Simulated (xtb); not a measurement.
**Geometry relaxation of C2H10AlNO (part 1 of 4)**

C2H10AlNO, SMILES C[O][AlH-]([CH3])[NH3+], computed with GFN1-xTB (xtb 6.7.1).

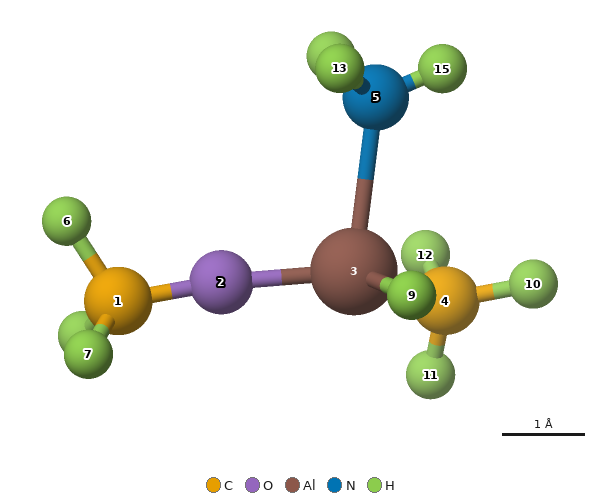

Fig. 1: The input geometry (ball-and-stick view, seen at a tilt; atoms are numbered from 1 in the order of the input). Sticks mark near contacts.

The input (coord):
```
$coord
     -3.274574120535     -2.749872764772     -2.092607121366  c
     -1.563257039335     -1.678813791856     -0.758063634894  o
      0.577972735217     -0.667224500083      1.190735328388  al
      4.174159344902      0.100193279128     -0.103386916278  c
     -0.559510110979      3.172358834454      1.753798124481  n
     -4.864627476318     -1.366895597726     -2.693577823519  h
     -4.176483708035     -4.467766092885     -1.367897152572  h
     -2.664986267253     -3.265711305011     -3.974264115439  h
      0.342172709386     -1.503125954050      4.032448782816  h
      5.429485512230      0.932636534287      1.323450794120  h
      5.033039868545     -1.343103945817     -1.095134083743  h
      4.364605943742      1.401213024149     -1.658083496269  h
     -2.404109575749      3.114022988987      2.685735460102  h
     -0.811712959572      4.195418763804     -0.070467887187  h
      0.393233109273      4.216167956653      2.653685705028  h
$end
```

File .CHRG:
```
0
```

File .UHF:
```
0
```

File xcontrol:
```
$opt
   engine=lbfgs
$end
```

Run on 1 thread of Intel Xeon @ 2.70GHz, 189 GiB of memory available, shared host.

Command:
```bash
xtb coord --gfn 1 --input xcontrol -o normal | tee out.txt
```

Log:
```
* xtb version 6.7.1
   ID    Z sym.   atoms
    1    6 c      1, 4
    2    8 o      2
    3   13 al     3
    4    7 n      5
    5    1 h      6-15

           -------------------------------------------------
          |                Calculation Setup                |
           -------------------------------------------------

          program call               : xtb coord --gfn 1 --input xcontrol -o normal
          coordinate file            : coord
          omp threads                :                     1

           -------------------------------------------------
          |                 G F N 1 - x T B                 |
           -------------------------------------------------

      * Hamiltonian:
        H0-scaling (s, p, d)           1.850000    2.250000    2.000000
        zeta-weighting                 0.000000
      * Dispersion:
        s8                             2.400000
        a1                             0.630000
        a2                             5.000000
        s9                             0.000000
      * Repulsion:
        kExp                           1.500000
        rExp                           1.000000
      * Coulomb:
        alpha                          2.000000
        third order                    atomic
        anisotropic                    false
      * Halogen bond correction:
        rad-scale                      1.300000
        damping                        0.440000

          ...................................................
          :                      SETUP                      :
          :.................................................:
          :  # basis functions                  46          :
          :  # atomic orbitals                  45          :
          :  # shells                           31          :
          :  # electrons                        32          :
          :  # halogen bonds                     0          :
          :  max. iterations                   250          :
          :  Hamiltonian                  GFN1-xTB          :
          :  restarted?                      false          :
          :  GBSA solvation                  false          :
          :  PC potential                    false          :
          :  electronic temp.          300.0000000     K    :
          :  accuracy                    1.0000000          :
          :  -> integral cutoff          0.2500000E+02      :
          :  -> integral neglect         0.1000000E-07      :
          :  -> SCF convergence          0.1000000E-05 Eh   :
          :  -> wf. convergence          0.2000000E-04 e    :
          :  Broyden damping             0.4000000          :
          :  net charge                          0          :
          :  unpaired electrons                  0          :
          ...................................................

 iter      E             dE          RMSdq      gap      omega  full diag
   1    -18.9887529 -0.189888E+02  0.677E+00    6.08       0.0  T
   2    -19.0426542 -0.539014E-01  0.404E+00    6.11       1.0  T
   3    -19.0442078 -0.155358E-02  0.815E-01    5.39       1.0  T
   4    -19.0454567 -0.124891E-02  0.815E-02    5.48       1.0  T
   5    -19.0455024 -0.456885E-04  0.244E-02    5.50       1.1  T
   6    -19.0455060 -0.358260E-05  0.744E-03    5.53       3.5  T
   7    -19.0455062 -0.197962E-06  0.735E-04    5.54      35.1  T
   8    -19.0455062 -0.269745E-08  0.178E-04    5.54     144.7  T
   9    -19.0455062 -0.116589E-09  0.549E-05    5.54     470.0  T

   *** convergence criteria satisfied after 9 iterations ***

         #    Occupation            Energy/Eh            Energy/eV
      -------------------------------------------------------------
         1        2.0000           -0.7993412             -21.7512
       ...           ...                  ...                  ...
        10        2.0000           -0.5078267             -13.8187
        11        2.0000           -0.4836156             -13.1599
        12        2.0000           -0.4678349             -12.7304
        13        2.0000           -0.4496260             -12.2349
        14        2.0000           -0.4218461             -11.4790
        15        2.0000           -0.4092561             -11.1364
        16        2.0000           -0.3837079             -10.4412 (HOMO)
        17                         -0.1801280              -4.9015 (LUMO)
        18                         -0.1460515              -3.9743
        19                         -0.1329646              -3.6182
        20                         -0.1094582              -2.9785
        21                         -0.1067673              -2.9053
       ...                                ...                  ...
        45                          1.1916757              32.4271
      -------------------------------------------------------------
                  HL-Gap            0.2035799 Eh            5.5397 eV
             Fermi-level           -0.2819180 Eh           -7.6714 eV

 SCC (total)                   0 d,  0 h,  0 min,  0.022 sec
 SCC setup                      ...        0 min,  0.000 sec (  0.817%)
 Dispersion                     ...        0 min,  0.000 sec (  0.487%)
 classical contributions        ...        0 min,  0.000 sec (  0.182%)
 integral evaluation            ...        0 min,  0.005 sec ( 24.974%)
 iterations                     ...        0 min,  0.005 sec ( 23.687%)
 molecular gradient             ...        0 min,  0.010 sec ( 47.622%)
 printout                       ...        0 min,  0.000 sec (  2.126%)

         :::::::::::::::::::::::::::::::::::::::::::::::::::::
         ::                     SUMMARY                     ::
         :::::::::::::::::::::::::::::::::::::::::::::::::::::
         :: total energy             -18.828285194097 Eh    ::
         :: gradient norm              0.325373445301 Eh/a0 ::
         :: HOMO-LUMO gap              5.539690513089 eV    ::
         ::.................................................::
         :: SCC energy               -19.045506194587 Eh    ::
         :: -> electrostatic           0.065476730042 Eh    ::
         :: repulsion energy           0.221608127268 Eh    ::
         :: dispersion energy         -0.004387126778 Eh    ::
         :: halogen bond corr.         0.000000000000 Eh    ::
         :: add. restraining           0.000000000000 Eh    ::
         :: total charge               0.000000000000 e     ::
         :::::::::::::::::::::::::::::::::::::::::::::::::::::

      -----------------------------------------------------------
     |                       L-ANC optimizer                     |
      -----------------------------------------------------------
          low memory version by Sebastian Ehlert

          ...................................................
          :                      SETUP                      :
          :.................................................:
          :   energy convergence        0.5000000E-05 Eh    :
          :   grad. convergence         0.1000000E-02 Eh/a0 :
          :   optimization log               true           :
          :   writing optlog all                1     steps :
          :   Hessian reset                    20     steps :
          :   maximium step len.        1.0000000     a0    :
          :   LBFGS images                     20           :
          ...................................................
 * calculating model hessian...
Using Lindh-Hessian (1995)
 Shifting diagonal of input Hessian by    1.0000000000000000E-002
 Lowest  eigenvalues of input Hessian
    0.000000    0.000000    0.000000    0.000000    0.000000    0.000000
    0.010805    0.010904    0.011310    0.012746    0.012878    0.013398
    0.013740    0.019995    0.023866    0.027635    0.033403    0.034322
 Highest eigenvalues
    1.096366    1.145178    1.210724    1.239777    1.657028    2.417169

........................................................................
.............................. CYCLE    1 ..............................
........................................................................

 iter      E             dE          RMSdq      gap      omega  full diag
   1    -19.0551411 -0.190551E+02  0.214E-01    5.77       0.0  T
   2    -19.0555677 -0.426579E-03  0.651E-02    5.78       1.0  T
   3    -19.0555764 -0.875686E-05  0.299E-02    5.78       1.0  T
   4    -19.0555772 -0.782159E-06  0.552E-03    5.79       4.7  T
   5    -19.0555773 -0.637594E-07  0.188E-03    5.79      13.7  T
   6    -19.0555773 -0.684615E-08  0.316E-04    5.79      81.8  T
   7    -19.0555773 -0.291450E-09  0.488E-05    5.79     529.4  T
   8    -19.0555773 -0.970957E-11  0.383E-06    5.79    6732.7  T
     SCC iter.                  ...        0 min,  0.004 sec
     gradient                   ...        0 min,  0.010 sec
 * total energy  :   -18.8813157 Eh     change       -0.5303046E-01 Eh
   gradient norm :     0.0916314 Eh/a0  converged?    E=F G=F D=F
   step length   :     0.3613585 a0

........................................................................
.............................. CYCLE    2 ..............................
........................................................................

 iter      E             dE          RMSdq      gap      omega  full diag
   1    -19.0657549 -0.190658E+02  0.154E-01    5.80       0.0  T
   2    -19.0660138 -0.258874E-03  0.468E-02    5.81       1.0  T
   3    -19.0660168 -0.303594E-05  0.217E-02    5.82       1.2  T
   4    -19.0660170 -0.169765E-06  0.471E-03    5.82       5.5  T
   5    -19.0660170 -0.197351E-07  0.918E-04    5.82      28.1  T
   6    -19.0660170 -0.330315E-08  0.220E-04    5.82     117.4  T
   7    -19.0660170 -0.235421E-09  0.327E-05    5.82     788.8  T
   8    -19.0660170 -0.337153E-11  0.458E-06    5.82    5637.9  T
     SCC iter.                  ...        0 min,  0.004 sec
     gradient                   ...        0 min,  0.012 sec
 * total energy  :   -18.8902970 Eh     change       -0.8981292E-02 Eh
   gradient norm :     0.0336141 Eh/a0  converged?    E=F G=F D=F
   step length   :     0.3014564 a0

........................................................................
.............................. CYCLE    3 ..............................
........................................................................

 iter      E             dE          RMSdq      gap      omega  full diag
   1    -19.0636252 -0.190636E+02  0.551E-02    5.87       0.0  T
   2    -19.0636722 -0.470489E-04  0.151E-02    5.87       1.7  T
   3    -19.0636726 -0.395045E-06  0.756E-03    5.87       3.4  T
   4    -19.0636726 -0.792275E-08  0.204E-03    5.87      12.6  T
   5    -19.0636726 -0.224864E-08  0.207E-04    5.87     124.8  T
   6    -19.0636726 -0.170335E-09  0.545E-05    5.87     473.5  T
   7    -19.0636726 -0.178275E-10  0.962E-06    5.87    2683.1  T
     SCC iter.                  ...        0 min,  0.004 sec
     gradient                   ...        0 min,  0.011 sec
 * total energy  :   -18.8916124 Eh     change       -0.1315484E-02 Eh
   gradient norm :     0.0183006 Eh/a0  converged?    E=F G=F D=F
   step length   :     0.1566830 a0

........................................................................
.............................. CYCLE    4 ..............................
........................................................................

 iter      E             dE          RMSdq      gap      omega  full diag
   1    -19.0631725 -0.190632E+02  0.471E-02    5.90       0.0  T
   2    -19.0632037 -0.311824E-04  0.145E-02    5.89       1.8  T
   3    -19.0632041 -0.392822E-06  0.659E-03    5.89       3.9  T
   4    -19.0632041 -0.333836E-08  0.176E-03    5.89      14.6  T
   5    -19.0632041 -0.189339E-08  0.181E-04    5.89     142.7  T
   6    -19.0632041 -0.114802E-09  0.487E-05    5.89     530.3  T
     SCC iter.                  ...        0 min,  0.004 sec
     gradient                   ...        0 min,  0.012 sec
 * total energy  :   -18.8921589 Eh     change       -0.5464700E-03 Eh
   gradient norm :     0.0108575 Eh/a0  converged?    E=F G=F D=F
   step length   :     0.1772550 a0

........................................................................
.............................. CYCLE    5 ..............................
........................................................................

 iter      E             dE          RMSdq      gap      omega  full diag
   1    -19.0638486 -0.190638E+02  0.178E-02    5.89       0.0  T
   2    -19.0638528 -0.418562E-05  0.589E-03    5.89       4.4  T
   3    -19.0638528 -0.680607E-07  0.253E-03    5.89      10.2  T
   4    -19.0638528 -0.210883E-08  0.600E-04    5.89      43.1  T
   5    -19.0638528 -0.318181E-09  0.101E-04    5.89     255.0  T
   6    -19.0638528 -0.345075E-10  0.281E-05    5.89     919.2  T
     SCC iter.                  ...        0 min,  0.004 sec
     gradient                   ...        0 min,  0.012 sec
 * total energy  :   -18.8923230 Eh     change       -0.1640510E-03 Eh
   gradient norm :     0.0081338 Eh/a0  converged?    E=F G=F D=F
   step length   :     0.1060166 a0

........................................................................
.............................. CYCLE    6 ..............................
........................................................................

 iter      E             dE          RMSdq      gap      omega  full diag
   1    -19.0643130 -0.190643E+02  0.161E-02    5.89       0.0  T
   2    -19.0643159 -0.288696E-05  0.560E-03    5.88       4.6  T
   3    -19.0643160 -0.910001E-07  0.233E-03    5.88      11.1  T
   4    -19.0643160 -0.598494E-08  0.534E-04    5.88      48.4  T
   5    -19.0643160 -0.318796E-09  0.133E-04    5.88     194.2  T
   6    -19.0643160 -0.681801E-10  0.356E-05    5.88     725.7  T
     SCC iter.                  ...        0 min,  0.004 sec
     gradient                   ...        0 min,  0.012 sec
 * total energy  :   -18.8924542 Eh     change       -0.1312084E-03 Eh
   gradient norm :     0.0048369 Eh/a0  converged?    E=F G=F D=F
   step length   :     0.1428448 a0

........................................................................
.............................. CYCLE    7 ..............................
........................................................................

 iter      E             dE          RMSdq      gap      omega  full diag
   1    -19.0642554 -0.190643E+02  0.110E-02    5.89       0.0  T
   2    -19.0642563 -0.868761E-06  0.414E-03    5.89       6.2  T
   3    -19.0642563 -0.584854E-07  0.158E-03    5.88      16.3  T
   4    -19.0642563 -0.321095E-08  0.371E-04    5.88      69.6  T
   5    -19.0642563 -0.212594E-09  0.958E-05    5.88     269.6  T
   6    -19.0642563 -0.362981E-10  0.259E-05    5.88     998.2  T
     SCC iter.                  ...        0 min,  0.004 sec
     gradient                   ...        0 min,  0.012 sec
 * total energy  :   -18.8925253 Eh     change       -0.7112159E-04 Eh
   gradient norm :     0.0032302 Eh/a0  converged?    E=F G=F D=F
   step length   :     0.1247344 a0

........................................................................
.............................. CYCLE    8 ..............................
........................................................................
```

Cost: the xtb run behind this (15 atoms in its input) took 0.53 s on one thread of Intel Xeon at 2.7 GHz. The machine was shared with other jobs.
